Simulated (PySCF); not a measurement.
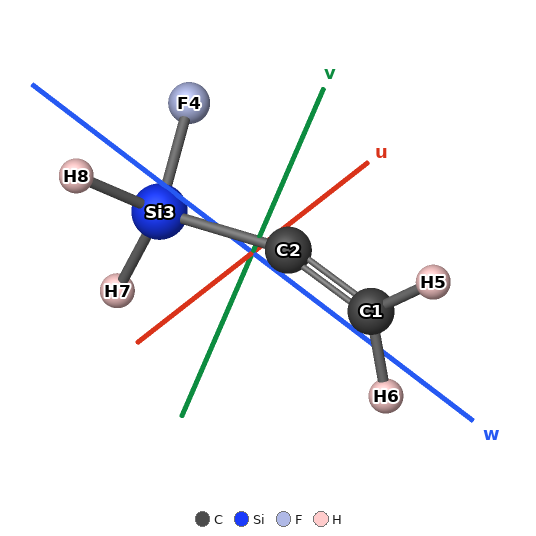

The lines u, v and w are the principal axes of the g tensor. Charge 0, doublet. The computed structure is the end point of a GFN2-xTB optimisation. No frequency run is at hand to confirm it as a minimum. Method: UKS B3LYP, pcH-1 on C F H Si, non-relativistic, mean-field spin-orbit, GIAO (PySCF 2.14.0).

> Along which axis does g lie farthest from the free-electron value?

Along w (nearly parallel to the C1–C2 bond): the shift is −637 ppm.

Give the principal values and shifts.

```
axis        g  shift (ppm)
   u  2.00281          494
   v  2.00202         −299
   w  2.00168         −637
```

The geometry is semi-empirical. Around Si such bond lengths and angles can be off by a tenth of an ångström or more and by several degrees, and values that hang on the shape move with them.

Cost: the PySCF run behind this (8 atoms in its input) needed 13 s of wall time on one thread of Intel Xeon Platinum 8488C, with a peak memory of 0.58 GiB. The host was shared, so the time is rough.
